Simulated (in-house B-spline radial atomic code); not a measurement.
The beryllium ion Be⁺ in the configuration [He] 2s1 (high spin). Computed with an in-house B-spline radial code: non-relativistic PBE, spin-polarised, spherical fractional occupations, point nucleus, basis-set limit.

```
Z = 4
electrons = 3.0
configuration = [He] 2s1
hamiltonian = nr
method = pbe,pbe
spin_polarised = True
```

The run was one of a batch (task.json lists them), launched with:
```bash
python run_scf.py task.json out
```

Wanted: the radial probability densities P² of 1s up and 2s up.

1s up: outer maximum at 0.266 bohr, ⟨r⟩ = 0.420 bohr, 0 nodes, eigenvalue −117.8 eV; 2s up: outer maximum at 1.87 bohr, ⟨r⟩ = 2.25 bohr, 1 node, eigenvalue −14.5 eV.

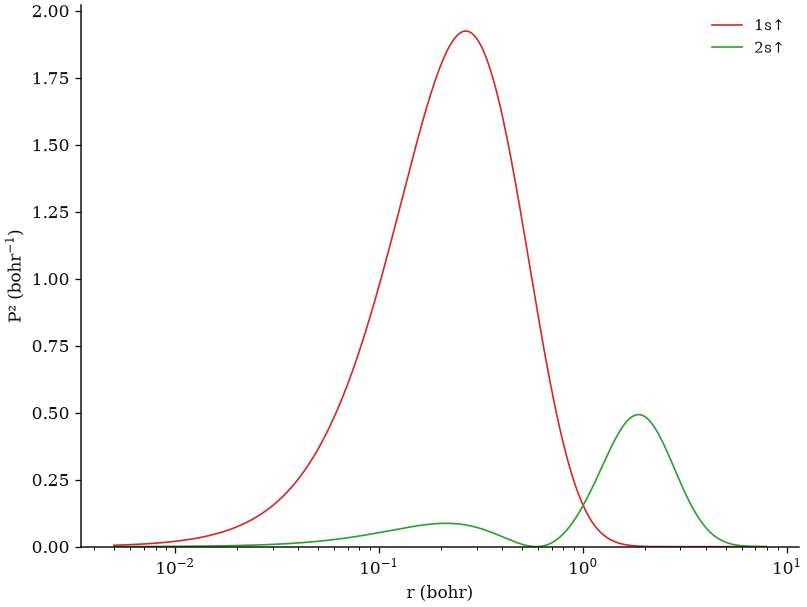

Cost: the run behind this took 0.1 s of wall time on one thread (processor not recorded).
